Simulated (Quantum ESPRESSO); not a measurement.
Projected density-of-states run, with input and output: SbCl₂F

The run: projected density-of-states run of SbCl₂F (4 atoms in the cell). Method and program: Kohn-Sham DFT of a periodic cell, PBE, GBRV 1.5 PBEsol, no spin polarisation (Quantum ESPRESSO 7.5).

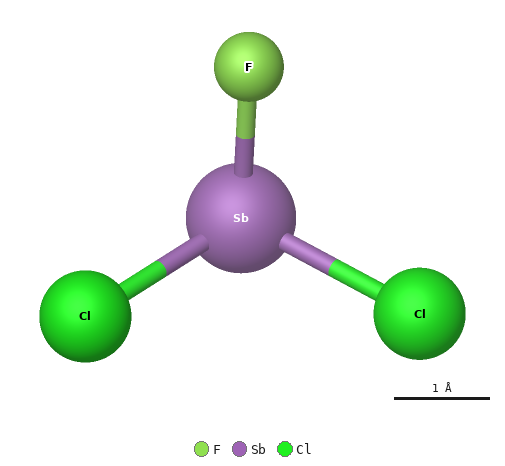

Figure 1. The input geometry (ball-and-stick view of the molecule without its box, seen on its broad side). An atom can appear more than once, as a periodic image.

Input
```
&CONTROL
  calculation = 'scf'
  prefix = 'pwscf'
  outdir = './tmp'
  pseudo_dir = './pseudo'
  tprnfor = .true.
  disk_io = 'low'
/
&SYSTEM
  ibrav = 0
  celldm(1) = 8
  nat = 4
  ntyp = 3
  ecutwfc = 45
  ecutrho = 360
  nbnd = 26
  input_dft = 'pbe'
  occupations = 'smearing'
  smearing = 'fd'
  degauss = 0.00183747
/
&ELECTRONS
  conv_thr = 8d-10
  electron_maxstep = 120
  mixing_beta = 0.5
/
ATOMIC_SPECIES
F     18.9984 f_pbesol_v1.4.uspp.F.UPF
Sb   121.7600 sb_pbesol_v1.4.uspp.F.UPF
Cl    35.4500 cl_pbesol_v1.4.uspp.F.UPF
CELL_PARAMETERS alat
  2.8345891869387   0.0000000000000   0.0000000000000
  0.0000000000000   2.5983734213604   0.0000000000000
  0.0000000000000   0.0000000000000   2.8345891869387
ATOMIC_POSITIONS crystal
F      0.3775750000    0.4538290000    0.6201480000
Sb     0.4830210000    0.5695370000    0.5655560000
Cl     0.6252160000    0.4271710000    0.5337390000
Cl     0.4117110000    0.5786430000    0.3864910000
K_POINTS gamma
```

File nscf.in
```
&CONTROL
  calculation = 'nscf'
  prefix = 'pwscf'
  outdir = './tmp'
  pseudo_dir = './pseudo'
  disk_io = 'low'
/
&SYSTEM
  ibrav = 0
  celldm(1) = 8
  nat = 4
  ntyp = 3
  ecutwfc = 45
  ecutrho = 360
  nbnd = 26
  input_dft = 'pbe'
  occupations = 'tetrahedra_opt'
/
&ELECTRONS
  conv_thr = 1d-08
  electron_maxstep = 120
  mixing_beta = 0.5
  startingwfc = 'random'
/
ATOMIC_SPECIES
F     18.9984 f_pbesol_v1.4.uspp.F.UPF
Sb   121.7600 sb_pbesol_v1.4.uspp.F.UPF
Cl    35.4500 cl_pbesol_v1.4.uspp.F.UPF
CELL_PARAMETERS alat
  2.8345891869387   0.0000000000000   0.0000000000000
  0.0000000000000   2.5983734213604   0.0000000000000
  0.0000000000000   0.0000000000000   2.8345891869387
ATOMIC_POSITIONS crystal
F      0.3775750000    0.4538290000    0.6201480000
Sb     0.4830210000    0.5695370000    0.5655560000
Cl     0.6252160000    0.4271710000    0.5337390000
Cl     0.4117110000    0.5786430000    0.3864910000
K_POINTS automatic
2 2 2 0 0 0
```

File projwfc.in
```
&PROJWFC
  prefix = 'pwscf'
  outdir = './tmp'
  filpdos = 'p'
  Emin = -18
  Emax = 7
  DeltaE = 0.05
/
```

Run on 1 thread of Intel Xeon @ 2.50GHz (Skylake/Cascade Lake), 12 GiB of memory available, shared host.

Run as:
```bash
OMP_NUM_THREADS=1 pw.x -in pw.in > pw.out
OMP_NUM_THREADS=1 pw.x -in nscf.in > nscf.out
OMP_NUM_THREADS=1 projwfc.x -in projwfc.in > projwfc.out
```

The program's output
```
This program is part of the open-source Quantum ESPRESSO suite
     for quantum simulation of materials; please cite
         "P. Giannozzi et al., J. Phys.:Condens. Matter 21 395502 (2009);
         "P. Giannozzi et al., J. Phys.:Condens. Matter 29 465901 (2017);
         "P. Giannozzi et al., J. Chem. Phys. 152 154105 (2020);
          URL
     in publications or presentations arising from this work. More details at

     IMPORTANT: XC functional enforced from input :
     Exchange-correlation= PBE
                           (   1   4   3   4   0   0   0)
     Any further DFT definition will be discarded
     Please, verify this is what you really want

     gamma-point specific algorithms are used

     G-vector sticks info
     --------------------
     sticks:   dense  smooth     PW     G-vecs:    dense   smooth      PW
     Sum       13493    6761   1689              1233077   435953   54449

     Using Slab Decomposition

     bravais-lattice index     =            0
     lattice parameter (alat)  =       8.0000  a.u.
     unit-cell volume          =   10689.3618 (a.u.)^3
     number of atoms/cell      =            4
     number of atomic types    =            3
     number of electrons       =        36.00
     number of Kohn-Sham states=           26
     kinetic-energy cutoff     =      45.0000  Ry
     charge density cutoff     =     360.0000  Ry
     scf convergence threshold =      8.0E-10
     mixing beta               =       0.5000
     number of iterations used =            8  plain     mixing
     Exchange-correlation= PBE
                           (   1   4   3   4   0   0   0)

     celldm(1)=   8.000000  celldm(2)=   0.000000  celldm(3)=   0.000000
     celldm(4)=   0.000000  celldm(5)=   0.000000  celldm(6)=   0.000000

     crystal axes: (cart. coord. in units of alat)
               a(1) = (   2.834589   0.000000   0.000000 )
               a(2) = (   0.000000   2.598373   0.000000 )
               a(3) = (   0.000000   0.000000   2.834589 )

     reciprocal axes: (cart. coord. in units 2 pi/alat)
               b(1) = (  0.352785  0.000000  0.000000 )
               b(2) = (  0.000000  0.384856  0.000000 )
               b(3) = (  0.000000  0.000000  0.352785 )

     PseudoPot. # 1 for F  read from file:
     f_pbesol_v1.4.uspp.F.UPF
     Pseudo is Ultrasoft, Zval =  7.0
     Generated by new atomic code, or converted to UPF format
     Using radial grid of  799 points,  4 beta functions with:
                l(1) =   0
                l(2) =   0
                l(3) =   1
                l(4) =   1
     Q(r) pseudized with  8 coefficients,  rinner =    0.950   0.950   0.950

     PseudoPot. # 2 for Sb read from file:
     sb_pbesol_v1.4.uspp.F.UPF
     Pseudo is Ultrasoft + core correction, Zval = 15.0
     Generated by new atomic code, or converted to UPF format
     Using radial grid of  891 points,  6 beta functions with:
                l(1) =   0
                l(2) =   0
                l(3) =   1
                l(4) =   1
                l(5) =   2
                l(6) =   2
     Q(r) pseudized with  8 coefficients,  rinner =    1.350   1.350   1.350
                                                       1.350   1.350

     PseudoPot. # 3 for Cl read from file:
     cl_pbesol_v1.4.uspp.F.UPF
     Pseudo is Ultrasoft + core correction, Zval =  7.0
     Generated by new atomic code, or converted to UPF format
     Using radial grid of  909 points,  6 beta functions with:
                l(1) =   0
                l(2) =   0
                l(3) =   1
                l(4) =   1
                l(5) =   2
                l(6) =   2
     Q(r) pseudized with  8 coefficients,  rinner =    1.300   1.300   1.300
                                                       1.300   1.300

     atomic species   valence    mass     pseudopotential
     F                 7.00    18.99840     F ( 1.00)
     Sb               15.00   121.76000     Sb( 1.00)
     Cl                7.00    35.45000     Cl( 1.00)

     No symmetry found

   Cartesian axes

     site n.     atom                  positions (alat units)
         1        F      tau(   1) = (   1.0702700   1.1792172   1.7578648  )
         2        Sb     tau(   2) = (   1.3691661   1.4798698   1.6031189  )
         3        Cl     tau(   3) = (   1.7722305   1.1099498   1.5129308  )
         4        Cl     tau(   4) = (   1.1670315   1.5035306   1.0955432  )

     number of k points=     1  Fermi-Dirac smearing, width (Ry)=  0.0018
                       cart. coord. in units 2pi/alat
        k(    1) = (   0.0000000   0.0000000   0.0000000), wk =   2.0000000

     Dense  grid:   616539 G-vectors     FFT dimensions: ( 144, 125, 144)

     Smooth grid:   217977 G-vectors     FFT dimensions: ( 100,  90, 100)

     Initial potential from superposition of free atoms

     starting charge      35.0000, renormalised to      36.0000

     negative rho (up, down):  3.301E-02 0.000E+00
     Starting wfcs are   21 randomized atomic wfcs +    5 random wfcs

     Self-consistent Calculation

     iteration #  1     ecut=    45.00 Ry     beta= 0.50
     Davidson diagonalization with overlap
     ethr =  1.00E-02,  avg # of iterations = 10.0

     Threshold (ethr) on eigenvalues was too large:
     Diagonalizing with lowered threshold

     Davidson diagonalization with overlap
     ethr =  9.48E-04,  avg # of iterations =  2.0

     negative rho (up, down):  3.174E-02 0.000E+00

     total energy              =    -300.41558163 Ry
     estimated scf accuracy    <       0.33711694 Ry

     iteration #  2     ecut=    45.00 Ry     beta= 0.50
     Davidson diagonalization with overlap
     ethr =  9.36E-04,  avg # of iterations =  2.0

     negative rho (up, down):  3.108E-02 0.000E+00

     total energy              =    -300.48637598 Ry
     estimated scf accuracy    <       0.05350761 Ry

     iteration #  3     ecut=    45.00 Ry     beta= 0.50
     Davidson diagonalization with overlap
     ethr =  1.49E-04,  avg # of iterations =  7.0

     negative rho (up, down):  3.081E-02 0.000E+00

     total energy              =    -300.49664095 Ry
     estimated scf accuracy    <       0.00669120 Ry

     iteration #  4     ecut=    45.00 Ry     beta= 0.50
     Davidson diagonalization with overlap
     ethr =  1.86E-05,  avg # of iterations = 17.0

     negative rho (up, down):  3.073E-02 0.000E+00

     total energy              =    -300.49776452 Ry
     estimated scf accuracy    <       0.00109839 Ry

     iteration #  5     ecut=    45.00 Ry     beta= 0.50
     Davidson diagonalization with overlap
     ethr =  3.05E-06,  avg # of iterations =  2.0

     negative rho (up, down):  3.064E-02 0.000E+00

     total energy              =    -300.49791010 Ry
     estimated scf accuracy    <       0.00017206 Ry

     iteration #  6     ecut=    45.00 Ry     beta= 0.50
     Davidson diagonalization with overlap
     ethr =  4.78E-07,  avg # of iterations =  2.0

     negative rho (up, down):  3.062E-02 0.000E+00

     total energy              =    -300.49792974 Ry
     estimated scf accuracy    <       0.00000881 Ry

     iteration #  7     ecut=    45.00 Ry     beta= 0.50
     Davidson diagonalization with overlap
     ethr =  2.45E-08,  avg # of iterations =  4.0

     negative rho (up, down):  3.059E-02 0.000E+00

     total energy              =    -300.49793216 Ry
     estimated scf accuracy    <       0.00000087 Ry

     iteration #  8     ecut=    45.00 Ry     beta= 0.50
     Davidson diagonalization with overlap
     ethr =  2.42E-09,  avg # of iterations =  2.0

     negative rho (up, down):  3.058E-02 0.000E+00

     total energy              =    -300.49793234 Ry
     estimated scf accuracy    <       0.00000007 Ry

     iteration #  9     ecut=    45.00 Ry     beta= 0.50
     Davidson diagonalization with overlap
     ethr =  1.81E-10,  avg # of iterations =  2.0

     negative rho (up, down):  3.058E-02 0.000E+00

     total energy              =    -300.49793236 Ry
     estimated scf accuracy    <          8.9E-09 Ry

     iteration # 10     ecut=    45.00 Ry     beta= 0.50
     Davidson diagonalization with overlap
     ethr =  2.46E-11,  avg # of iterations =  2.0

     negative rho (up, down):  3.058E-02 0.000E+00

     End of self-consistent calculation

          k = 0.0000 0.0000 0.0000 ( 27225 PWs)   bands (ev):

   -35.0164 -34.9014 -34.8276 -34.8009 -34.7544 -28.2169 -20.4921 -19.8973
   -14.1128 -10.3952 -10.0263  -9.6084  -8.8748  -8.2673  -7.8599  -7.5436
    -7.3905  -7.0807  -2.1979  -1.9526  -1.4884  -0.1186   0.9635   1.0015
     1.0458   1.0620

     the Fermi energy is    -3.2603 ev

!    total energy              =    -300.49793236 Ry
     estimated scf accuracy    <          6.3E-10 Ry
     smearing contrib. (-TS)   =       0.00000000 Ry
     internal energy E=F+TS    =    -300.49793236 Ry

     The total energy is F=E-TS. E is the sum of the following terms:
     one-electron contribution =    -541.58797343 Ry
     hartree contribution      =     274.59302164 Ry
     xc contribution           =     -72.19337953 Ry
     ewald contribution        =      38.69039895 Ry

     convergence has been achieved in  10 iterations

     negative rho (up, down):  3.058E-02 0.000E+00

     Forces acting on atoms (cartesian axes, Ry/au):

     atom    1 type  1   force =    -0.01551893   -0.01421067    0.00825243
     atom    2 type  2   force =     0.01775243    0.01767656    0.01585667
     atom    3 type  3   force =     0.00681140   -0.00494863   -0.00136632
     atom    4 type  3   force =    -0.00904491    0.00148274   -0.02274278

     Total force =     0.045430     Total SCF correction =     0.000063

=------------------------------------------------------------------------------=
   JOB DONE.
=------------------------------------------------------------------------------=
```

File projwfc.out
```
This program is part of the open-source Quantum ESPRESSO suite
     for quantum simulation of materials; please cite
         "P. Giannozzi et al., J. Phys.:Condens. Matter 21 395502 (2009);
         "P. Giannozzi et al., J. Phys.:Condens. Matter 29 465901 (2017);
         "P. Giannozzi et al., J. Chem. Phys. 152 154105 (2020);
          URL
     in publications or presentations arising from this work. More details at

     ./tmp/pwscf.save/

     IMPORTANT: XC functional enforced from input :
     Exchange-correlation= PBE
                           (   1   4   3   4   0   0   0)
     Any further DFT definition will be discarded
     Please, verify this is what you really want

     G-vector sticks info
     --------------------
     sticks:   dense  smooth     PW     G-vecs:    dense   smooth      PW
     Sum       13493    6761   1817              1233077   435953   60823

     Using Slab Decomposition

     Message from routine read_rhog:
     Conversion: Gamma charge to K charge

     negative rho (up, down):  3.058E-02 0.000E+00

     Optimized tetrahedron method (read from file)
     [opt_tetra]  Optimized tetrahedron method is used.

     Calling projwave ....

  Problem Sizes
  natomwfc =           21
  nbnd     =           26
  nkstot   =            8
  npwx     =        54524
  nkb      =           62

     Atomic states used for projection
     (read from pseudopotential files):

     state #   1: atom   1 (F  ), wfc  1 (l=0 m= 1)
     state #   2: atom   1 (F  ), wfc  2 (l=1 m= 1)
     state #   3: atom   1 (F  ), wfc  2 (l=1 m= 2)
     state #   4: atom   1 (F  ), wfc  2 (l=1 m= 3)
     state #   5: atom   2 (Sb ), wfc  1 (l=2 m= 1)
     state #   6: atom   2 (Sb ), wfc  1 (l=2 m= 2)
     state #   7: atom   2 (Sb ), wfc  1 (l=2 m= 3)
     state #   8: atom   2 (Sb ), wfc  1 (l=2 m= 4)
     state #   9: atom   2 (Sb ), wfc  1 (l=2 m= 5)
     state #  10: atom   2 (Sb ), wfc  2 (l=0 m= 1)
     state #  11: atom   2 (Sb ), wfc  3 (l=1 m= 1)
     state #  12: atom   2 (Sb ), wfc  3 (l=1 m= 2)
     state #  13: atom   2 (Sb ), wfc  3 (l=1 m= 3)
     state #  14: atom   3 (Cl ), wfc  1 (l=0 m= 1)
     state #  15: atom   3 (Cl ), wfc  2 (l=1 m= 1)
     state #  16: atom   3 (Cl ), wfc  2 (l=1 m= 2)
     state #  17: atom   3 (Cl ), wfc  2 (l=1 m= 3)
     state #  18: atom   4 (Cl ), wfc  1 (l=0 m= 1)
     state #  19: atom   4 (Cl ), wfc  2 (l=1 m= 1)
     state #  20: atom   4 (Cl ), wfc  2 (l=1 m= 2)
     state #  21: atom   4 (Cl ), wfc  2 (l=1 m= 3)

[... projections at each k point ...]
Lowdin Charges:

     Atom #   1: total charge =   7.4966, s =  1.9243,
     Atom #   1: total charge =   7.4966, p =  5.5724, pz=  1.9104, px=  1.8310, py=  1.8309,
     Atom #   1: total charge =   7.4966, d =  0.0000, dz2=  0.0000, dxz=  0.0000, dyz=  0.0000, dx2-y2=  0.0000, dxy=  0.0000,
     Atom #   2: total charge =  13.7594, s =  1.7885,
     Atom #   2: total charge =  13.7594, p =  1.9741, pz=  0.6651, px=  0.5508, py=  0.7581,
     Atom #   2: total charge =  13.7594, d =  9.9968, dz2=  1.9992, dxz=  1.9994, dyz=  1.9997, dx2-y2=  1.9999, dxy=  1.9986,
     Atom #   3: total charge =   7.2991, s =  1.9276,
     Atom #   3: total charge =   7.2991, p =  5.3715, pz=  1.9183, px=  1.7152, py=  1.7380,
     Atom #   3: total charge =   7.2991, d =  0.0000, dz2=  0.0000, dxz=  0.0000, dyz=  0.0000, dx2-y2=  0.0000, dxy=  0.0000,
     Atom #   4: total charge =   7.2843, s =  1.9218,
     Atom #   4: total charge =   7.2843, p =  5.3626, pz=  1.5734, px=  1.8581, py=  1.9311,
     Atom #   4: total charge =   7.2843, d =  0.0000, dz2=  0.0000, dxz=  0.0000, dyz=  0.0000, dx2-y2=  0.0000, dxy=  0.0000,
     Spilling Parameter:   0.0045

=------------------------------------------------------------------------------=
   JOB DONE.
=------------------------------------------------------------------------------=
```

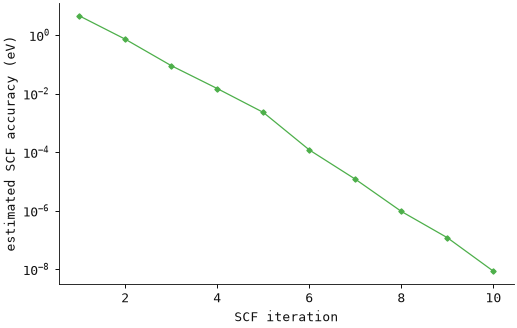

Figure 2. Convergence of the self-consistent field: estimated SCF accuracy against the iteration. The field takes 10 iterations in all.

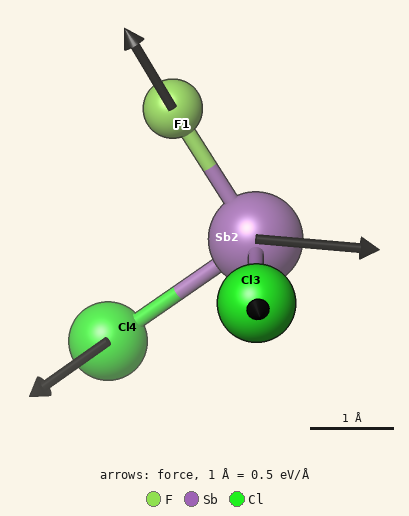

Figure 3. Forces on the atoms as black arrows (ball-and-stick view of the molecule without its box, seen at an oblique angle; atoms are numbered from 1 in the order of the input). The largest act on Sb2 (0.76 eV/Å); Cl4 (0.63 eV/Å); F1 (0.58 eV/Å). The geometry is not a stationary point of this energy.

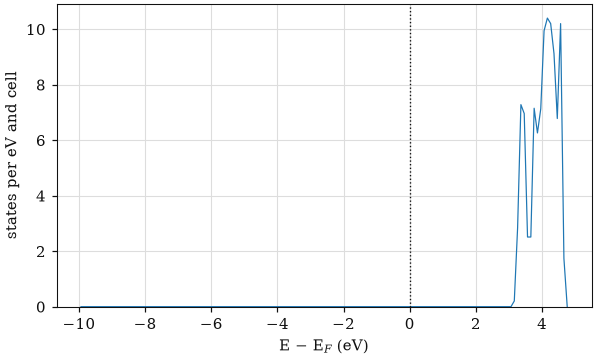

Figure 4. Density of states from the levels on the mesh of the run, whose fine structure reflects that mesh, with energies from the Fermi level of the run. At the top of the window the curve may fall because the computed bands end.

Results in brief

- outcome: converged
- electrons treated: 36
- free energy: −4088.4827 eV
- Fermi energy: −3.260 eV
- gap on the k-point mesh: 4.88 eV
- largest force (length of the vector): 0.762 eV/Å
- wall time: 10 min
- peak memory: 3.8 GiB

Remarks

Further notes kept with the run: potentials made for another functional; Conversion: Gamma charge to K charge; eigenvalues not converged. Notes on the run: negative rho. Points of doubt noted for this run: potentials made for another functional.
